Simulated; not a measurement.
# Geometry relaxation, with input and output: C4H4

C4H4, SMILES C#CC=C, computed with HF/6-31G*, RHF.

The geometry comes from this level: PBE0-D4/def2-TZVP. Figures and captions count atoms from 1; the log counts them from 0 in places.

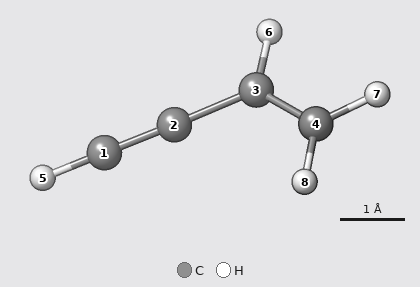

*The input geometry (ball-and-stick view, seen at a tilt; atoms are numbered from 1 in the order of the input).*

Bond lengths as drawn: C–C 1.20 to 1.42 Å and C–H 1.06 to 1.09 Å.

## Input file
```yaml
basis:
  gaussian: {orbitals: "6-31G*"}
crystal:
  periodic: [false, false, false]
  atoms:
    - symbol: C
      position_ang: [-1.091410, 1.580200, -0.894340]
    - symbol: C
      position_ang: [-0.344360, 0.836000, -0.315100]
    - symbol: C
      position_ang: [0.557310, -0.009980, 0.378930]
    - symbol: C
      position_ang: [0.447630, -1.336260, 0.433930]
    - symbol: H
      position_ang: [-1.757270, 2.231190, -1.409380]
    - symbol: H
      position_ang: [1.379720, 0.485740, 0.888310]
    - symbol: H
      position_ang: [1.169620, -1.929270, 0.981270]
    - symbol: H
      position_ang: [-0.361240, -1.857610, -0.063610]
magnetization: {spin_polarized: false, initial_magnetization: 0}
hamiltonian: {xc: hf}
relax: {f_tol: 0.002}
output: {orbitals: {seedname: orbitals}}
```

Launch command:
```bash
dft run input.yaml --threads 1 --pin off --max-ram 3480MiB --events-out events.jsonl --progress --plain --runs-dir runs
```

## The program's output
```
The last accepted step is kept in runs//last_step.txt (removed where the run ends without a failure and the disk answers)
Functional definition: HF
  name "HF"
  exchange = exact_x
  correlation = 0
785 factors; integrals over basis functions are off by at most 3.1e-4 eV
mean field evaluation 1: about -4180.7134 eV, gradient 2.4e1 eV
mean field evaluation 2: about -4180.7145 eV, gradient 2.4e1 eV
mean field evaluation 4: about -4182.5602 eV, gradient 2.0e0 eV
mean field evaluation 8: about -4182.5737 eV, gradient 3.3e-3 eV
mean field -4182.57369378 eV, -153.7067481961 hartree, gradient 1.6e-5 eV, S^2 0.000000; 0 other end points of the search recorded, 0 dependent functions left out
the calculation of the forces begins
reference -4182.57369378 eV, -153.7067481961 hartree; 14, 14 occupied and 54, 54 virtual orbitals, 785 factors
relax step   1: F+E_penalty+E_count = -4182.57369378 eV  Δ(F+E_penalty+E_count) = +0.000e0 eV  max|allowed force component| = 1.590e0 eV/Å  Δτ_max = 0.0000 Å  (32 SCF iters, accepted)
these checks for a lower state are left out or cut short: starts, cluster_reference, orbital_swaps, neighbouring_geometries, increment
785 factors; integrals over basis functions are off by at most 3.0e-4 eV
mean field -4182.60299838 eV, -153.7078251203 hartree, gradient 1.8e-5 eV, S^2 0.000000; 0 other end points of the search recorded, 0 dependent functions left out
the calculation of the forces begins
reference -4182.60299838 eV, -153.7078251203 hartree; 14, 14 occupied and 54, 54 virtual orbitals, 785 factors
relax step   2: F+E_penalty+E_count = -4182.60299838 eV  Δ(F+E_penalty+E_count) = -2.930e-2 eV  max|allowed force component| = 2.820e-1 eV/Å  Δτ_max = 0.0127 Å  (26 SCF iters, accepted)
these checks for a lower state are left out or cut short: starts, cluster_reference, orbital_swaps, neighbouring_geometries, increment
785 factors; integrals over basis functions are off by at most 3.0e-4 eV
mean field evaluation 16: about -4182.6039 eV, gradient 3.8e-1 eV
mean field -4182.60474504 eV, -153.7078893090 hartree, gradient 1.5e-5 eV, S^2 0.000000; 0 other end points of the search recorded, 0 dependent functions left out
the calculation of the forces begins
reference -4182.60474504 eV, -153.7078893090 hartree; 14, 14 occupied and 54, 54 virtual orbitals, 785 factors
relax step   3: F+E_penalty+E_count = -4182.60474504 eV  Δ(F+E_penalty+E_count) = -1.747e-3 eV  max|allowed force component| = 6.783e-2 eV/Å  Δτ_max = 0.0040 Å  (28 SCF iters, accepted)
these checks for a lower state are left out or cut short: starts, cluster_reference, orbital_swaps, neighbouring_geometries, increment
785 factors; integrals over basis functions are off by at most 3.0e-4 eV
mean field -4182.60488671 eV, -153.7078945152 hartree, gradient 1.5e-5 eV, S^2 0.000000; 0 other end points of the search recorded, 0 dependent functions left out
the calculation of the forces begins
reference -4182.60488671 eV, -153.7078945152 hartree; 14, 14 occupied and 54, 54 virtual orbitals, 785 factors
relax step   4: F+E_penalty+E_count = -4182.60488671 eV  Δ(F+E_penalty+E_count) = -1.417e-4 eV  max|allowed force component| = 1.227e-2 eV/Å  Δτ_max = 0.0020 Å  (28 SCF iters, accepted)
these checks for a lower state are left out or cut short: starts, cluster_reference, orbital_swaps, neighbouring_geometries, increment
785 factors; integrals over basis functions are off by at most 3.0e-4 eV
mean field -4182.60490168 eV, -153.7078950654 hartree, gradient 1.5e-5 eV, S^2 0.000000; 0 other end points of the search recorded, 0 dependent functions left out
the calculation of the forces begins
reference -4182.60490168 eV, -153.7078950654 hartree; 14, 14 occupied and 54, 54 virtual orbitals, 785 factors
relax step   5: F+E_penalty+E_count = -4182.60490168 eV  Δ(F+E_penalty+E_count) = -1.497e-5 eV  max|allowed force component| = 1.120e-2 eV/Å  Δτ_max = 0.0029 Å  (29 SCF iters, accepted)
these checks for a lower state are left out or cut short: starts, cluster_reference, orbital_swaps, neighbouring_geometries, increment
785 factors; integrals over basis functions are off by at most 3.0e-4 eV
mean field evaluation 32: about -4182.6046 eV, gradient 4.1e-5 eV
mean field -4182.60491548 eV, -153.7078955724 hartree, gradient 1.5e-5 eV, S^2 0.000000; 0 other end points of the search recorded, 0 dependent functions left out
the calculation of the forces begins
reference -4182.60491548 eV, -153.7078955724 hartree; 14, 14 occupied and 54, 54 virtual orbitals, 785 factors
relax step   6: F+E_penalty+E_count = -4182.60491548 eV  Δ(F+E_penalty+E_count) = -1.380e-5 eV  max|allowed force component| = 8.689e-3 eV/Å  Δτ_max = 0.0030 Å  (28 SCF iters, accepted)
these checks for a lower state are left out or cut short: starts, cluster_reference, orbital_swaps, neighbouring_geometries, increment
785 factors; integrals over basis functions are off by at most 3.0e-4 eV
mean field -4182.60492380 eV, -153.7078958781 hartree, gradient 1.5e-5 eV, S^2 0.000000; 0 other end points of the search recorded, 0 dependent functions left out
the calculation of the forces begins
reference -4182.60492380 eV, -153.7078958781 hartree; 14, 14 occupied and 54, 54 virtual orbitals, 785 factors
relax step   7: F+E_penalty+E_count = -4182.60492380 eV  Δ(F+E_penalty+E_count) = -8.320e-6 eV  max|allowed force component| = 2.629e-3 eV/Å  Δτ_max = 0.0008 Å  (28 SCF iters, accepted)
these checks for a lower state are left out or cut short: starts, cluster_reference, orbital_swaps, neighbouring_geometries, increment
785 factors; integrals over basis functions are off by at most 3.0e-4 eV
mean field -4182.60492394 eV, -153.7078958834 hartree, gradient 2.5e-5 eV, S^2 0.000000; 0 other end points of the search recorded, 0 dependent functions left out
the calculation of the forces begins
reference -4182.60492394 eV, -153.7078958834 hartree; 14, 14 occupied and 54, 54 virtual orbitals, 785 factors
relax step   8: F+E_penalty+E_count = -4182.60492394 eV  Δ(F+E_penalty+E_count) = -1.438e-7 eV  max|allowed force component| = 2.335e-3 eV/Å  Δτ_max = 0.0006 Å  (18 SCF iters, accepted)
these checks for a lower state are left out or cut short: starts, cluster_reference, orbital_swaps, neighbouring_geometries, increment
785 factors; integrals over basis functions are off by at most 3.0e-4 eV
mean field -4182.60492420 eV, -153.7078958929 hartree, gradient 1.6e-5 eV, S^2 0.000000; 0 other end points of the search recorded, 0 dependent functions left out
the calculation of the forces begins
reference -4182.60492420 eV, -153.7078958929 hartree; 14, 14 occupied and 54, 54 virtual orbitals, 785 factors
relax step   9: F+E_penalty+E_count = -4182.60492420 eV  Δ(F+E_penalty+E_count) = -2.585e-7 eV  max|allowed force component| = 1.990e-4 eV/Å  Δτ_max = 0.0002 Å  (17 SCF iters, accepted)
```

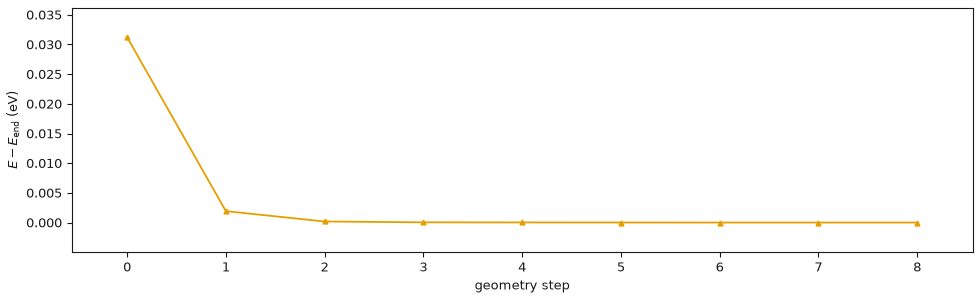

*Progress of the relaxation, step by step (the first geometry is step 0 here and step 1 in the log).*

The largest moves after the best rigid fit, 0.014 Å, are those of H7 and H8. Largest moves by element: H 0.014 Å, C 0.012 Å. Among the contacts that change: C2–C3 1.418 → 1.439 Å, C1–C2 1.203 → 1.188 Å, C3–H6 1.087 → 1.076 Å, C3–C4 1.332 → 1.322 Å. Over 8 geometry steps the energy falls by 0.031 eV. The largest force component goes from 1.6 to 0.0002 eV/Å. (Atoms are counted from 1 in the order of the input.)

```
785 factors; integrals over basis functions are off by at most 3.0e-4 eV
mean field -4182.60492420 eV, -153.7078958929 hartree, gradient 1.6e-5 eV, S^2 0.000000; 1 other end points of the search recorded, 0 dependent functions left out
the calculation of the forces begins
reference -4182.60492420 eV, -153.7078958929 hartree; 14, 14 occupied and 54, 54 virtual orbitals, 785 factors
Total energy: -4182.60492420 eV, -153.7078958929 hartree
Atom 0 at    -1.091357     1.575319    -0.893783 Å, force     0.000025    -0.000177    -0.000056 eV/Å
Atom 1 at    -0.349714     0.845395    -0.319634 Å, force    -0.000020     0.000038     0.000109 eV/Å
Atom 2 at     0.565143    -0.014047     0.384626 Å, force     0.000019     0.000079    -0.000087 eV/Å
Atom 3 at     0.447830    -1.329590     0.433427 Å, force     0.000041     0.000199    -0.000071 eV/Å
Atom 4 at    -1.754599     2.218864    -1.406364 Å, force    -0.000067     0.000114    -0.000017 eV/Å
Atom 5 at     1.379075     0.477385     0.888618 Å, force     0.000098    -0.000058     0.000081 eV/Å
Atom 6 at     1.158468    -1.927636     0.973654 Å, force    -0.000003    -0.000041     0.000082 eV/Å
Atom 7 at    -0.354846    -1.845680    -0.060534 Å, force    -0.000093    -0.000153    -0.000043 eV/Å
Dipole moment:     0.040740    -0.081718     0.035590 e Å
```

## Trajectory as extended XYZ (Å, eV, eV/Å), 9 frames, from step=1 to step=9
```
8
Properties=species:S:1:pos:R:3:forces:R:3 step=1 energy=-4182.57369
C    -1.0914    1.5802   -0.8943    0.8632  -0.8755   0.6710
C    -0.3444    0.8360   -0.3151   -1.5901   1.5478  -1.2290
C     0.5573   -0.0100    0.3789    0.7811  -0.9235   0.6197
C     0.4476   -1.3363    0.4339    0.0086   0.3486  -0.0281
H    -1.7573    2.2312   -1.4094    0.1984  -0.1942   0.1534
H     1.3797    0.4857    0.8883   -0.2905  -0.1897  -0.1788
H     1.1696   -1.9293    0.9813   -0.2427   0.1567  -0.1795
H    -0.3612   -1.8576   -0.0636    0.2720   0.1298   0.1714
8
Properties=species:S:1:pos:R:3:forces:R:3 step=2 energy=-4182.60300
C    -1.0884    1.5751   -0.8918   -0.2013   0.1814  -0.1541
C    -0.3512    0.8417   -0.3203   -0.0125   0.0229  -0.0112
C     0.5591   -0.0127    0.3804    0.2820  -0.2615   0.2163
C     0.4477   -1.3305    0.4335   -0.0302   0.0818  -0.0287
H    -1.7508    2.2218   -1.4040    0.0345  -0.0321   0.0265
H     1.3761    0.4775    0.8865   -0.0809  -0.0198  -0.0521
H     1.1628   -1.9234    0.9764   -0.0490   0.0202  -0.0358
H    -0.3553   -1.8494   -0.0607    0.0575   0.0071   0.0390
8
Properties=species:S:1:pos:R:3:forces:R:3 step=3 energy=-4182.60474
C    -1.0906    1.5771   -0.8935   -0.0174   0.0020  -0.0120
C    -0.3518    0.8435   -0.3210   -0.0121   0.0277  -0.0107
C     0.5621   -0.0146    0.3824    0.0678  -0.0585   0.0539
C     0.4486   -1.3304    0.4339   -0.0285   0.0218  -0.0210
H    -1.7525    2.2223   -1.4053   -0.0082   0.0098  -0.0066
H     1.3764    0.4754    0.8873   -0.0051   0.0229  -0.0077
H     1.1611   -1.9247    0.9750    0.0051  -0.0110   0.0052
H    -0.3533   -1.8485   -0.0589   -0.0016  -0.0147  -0.0012
8
Properties=species:S:1:pos:R:3:forces:R:3 step=4 energy=-4182.60489
C    -1.0911    1.5771   -0.8938   -0.0024  -0.0106  -0.0004
C    -0.3516    0.8444   -0.3205    0.0056   0.0084   0.0038
C     0.5633   -0.0147    0.3841    0.0115  -0.0119  -0.0001
C     0.4482   -1.3304    0.4341   -0.0108   0.0068  -0.0096
H    -1.7535    2.2217   -1.4060   -0.0010   0.0030  -0.0010
H     1.3779    0.4764    0.8871   -0.0025   0.0123   0.0035
H     1.1600   -1.9263    0.9749    0.0037  -0.0047   0.0021
H    -0.3531   -1.8484   -0.0598   -0.0042  -0.0033   0.0018
8
Properties=species:S:1:pos:R:3:forces:R:3 step=5 energy=-4182.60490
C    -1.0909    1.5760   -0.8939   -0.0016  -0.0056  -0.0010
C    -0.3505    0.8446   -0.3200   -0.0018   0.0112   0.0039
C     0.5644   -0.0143    0.3846   -0.0052  -0.0019  -0.0003
C     0.4477   -1.3299    0.4337    0.0098  -0.0013   0.0002
H    -1.7536    2.2201   -1.4066    0.0009   0.0000   0.0005
H     1.3778    0.4777    0.8890    0.0020  -0.0023  -0.0053
H     1.1604   -1.9271    0.9721   -0.0057  -0.0023   0.0055
H    -0.3552   -1.8470   -0.0589    0.0016   0.0021  -0.0035
8
Properties=species:S:1:pos:R:3:forces:R:3 step=6 energy=-4182.60491
C    -1.0912    1.5760   -0.8936   -0.0023  -0.0045  -0.0010
C    -0.3503    0.8448   -0.3201    0.0056   0.0046  -0.0006
C     0.5651   -0.0144    0.3840   -0.0083   0.0019  -0.0007
C     0.4482   -1.3299    0.4331    0.0012  -0.0012   0.0087
H    -1.7543    2.2198   -1.4060    0.0010   0.0002   0.0011
H     1.3784    0.4777    0.8883    0.0010  -0.0023  -0.0013
H     1.1585   -1.9273    0.9745    0.0005  -0.0005  -0.0038
H    -0.3545   -1.8468   -0.0602    0.0012   0.0019  -0.0024
8
Properties=species:S:1:pos:R:3:forces:R:3 step=7 energy=-4182.60492
C    -1.0913    1.5755   -0.8938    0.0012  -0.0022   0.0009
C    -0.3498    0.8454   -0.3197   -0.0026   0.0017  -0.0020
C     0.5650   -0.0141    0.3845    0.0004  -0.0010   0.0004
C     0.4479   -1.3297    0.4334    0.0002   0.0006   0.0002
H    -1.7545    2.2191   -1.4063    0.0001   0.0003   0.0001
H     1.3789    0.4774    0.8885    0.0011  -0.0003   0.0008
H     1.1586   -1.9276    0.9738    0.0004   0.0004   0.0001
H    -0.3547   -1.8461   -0.0604   -0.0008   0.0005  -0.0006
8
Properties=species:S:1:pos:R:3:forces:R:3 step=8 energy=-4182.60492
C    -1.0914    1.5753   -0.8938   -0.0004  -0.0001  -0.0003
C    -0.3498    0.8453   -0.3197    0.0018  -0.0009   0.0013
C     0.5652   -0.0141    0.3846   -0.0005   0.0005  -0.0004
C     0.4478   -1.3296    0.4334    0.0000   0.0023  -0.0002
H    -1.7546    2.2189   -1.4063   -0.0006   0.0006  -0.0004
H     1.3791    0.4774    0.8886   -0.0002  -0.0003  -0.0001
H     1.1585   -1.9276    0.9737   -0.0005  -0.0008  -0.0003
H    -0.3549   -1.8455   -0.0606    0.0003  -0.0014   0.0004
8
Properties=species:S:1:pos:R:3:forces:R:3 step=9 energy=-4182.60492
C    -1.0914    1.5753   -0.8938    0.0000  -0.0002  -0.0001
C    -0.3497    0.8454   -0.3196    0.0000   0.0000   0.0001
C     0.5651   -0.0140    0.3846    0.0000   0.0001  -0.0001
C     0.4478   -1.3296    0.4334    0.0000   0.0002  -0.0001
H    -1.7546    2.2189   -1.4064   -0.0001   0.0001   0.0000
H     1.3791    0.4774    0.8886    0.0001  -0.0001   0.0001
H     1.1585   -1.9276    0.9737    0.0000   0.0000   0.0001
H    -0.3548   -1.8457   -0.0605   -0.0001  -0.0002   0.0000
```

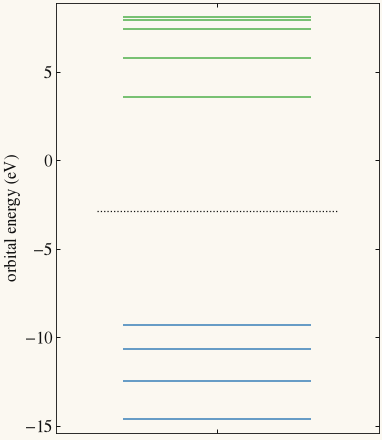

*Orbital energies near the frontier; the dotted line parts filled from empty levels, and levels within 0.02 eV of each other stand side by side.*

Highest filled −9.31 eV, lowest empty 3.57 eV, 12.88 eV apart.

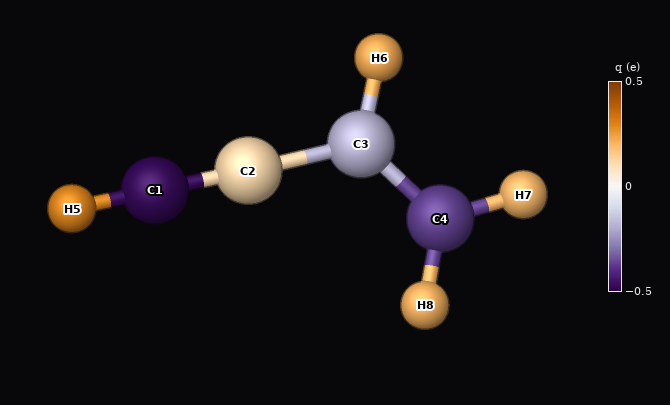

*Mulliken charges, as the colour of each atom (ball-and-stick view, seen at a tilt; atoms are numbered from 1 in the order of the input).*

By element: C −0.47 to +0.11 and H +0.19 to +0.29 e.

## Results in brief

- outcome: converged
- total energy: −153.707896 hartree
- basis functions: 68
- largest force: 0.000 eV/Å
- SCF solution under orbital rotations: stable
- HOMO: −9.31 eV
- LUMO: 3.57 eV
- dipole moment: 0.47 D
- hardware: 1 thread of INTEL XEON PLATINUM @ 2.10GHz (Emerald Rapids), 24 GiB of memory available, shared host
- wall time: 6.6 s
- peak memory: 0.13 GiB
